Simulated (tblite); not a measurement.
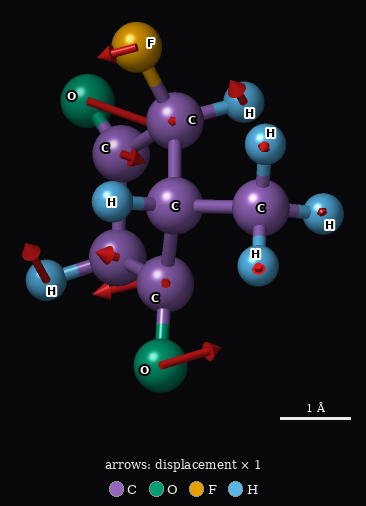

This is a relaxation of C6H7FO2 (charge −1, multiplicity 2). The starting structure is drawn; red arrows show the displacements, at their true length. The two geometries are superimposed by the best rigid fit.

A ball-and-stick model, seen from a free direction.

Method: GFN2-xTB geometry optimisation, gas phase in tblite. 

Question: Atoms of which element are displaced furthest, and by how much?

Answer: Oxygen: up to 1.48 Å, against 0.99 Å for hydrogen.

Question: Describe the change and its energy.

Answer: The largest move after the best rigid fit is that of an O atom, 1.48 Å. By element the largest moves are O 1.48 Å, H 0.99 Å, F 0.62 Å, C 0.41 Å. Near-neighbour distances that change, for instance: C–F 1.358 → 1.435 Å, C–C 1.486 → 1.539 Å, C–O 1.231 → 1.253 Å, C–C 1.539 → 1.521 Å. Bond angles that change, for instance: C–C–C 100.3° → 89.4°, O–C–C 118.8° → 127.6°, C–C–C 113.1° → 106.6°. Among other motions, torsion angles change about C–C by about 60°, C–C by about 55°, C–C by about 20°. The energy falls by 0.713 eV in 90 geometry steps.

Timing: the GFN2-xTB geometry optimisation behind this (16 atoms in its input) took 0.63 s of wall time on one thread of Arm Neoverse V1, with a peak memory of 0.18 GiB. The host was shared with other jobs, which can slow a run.
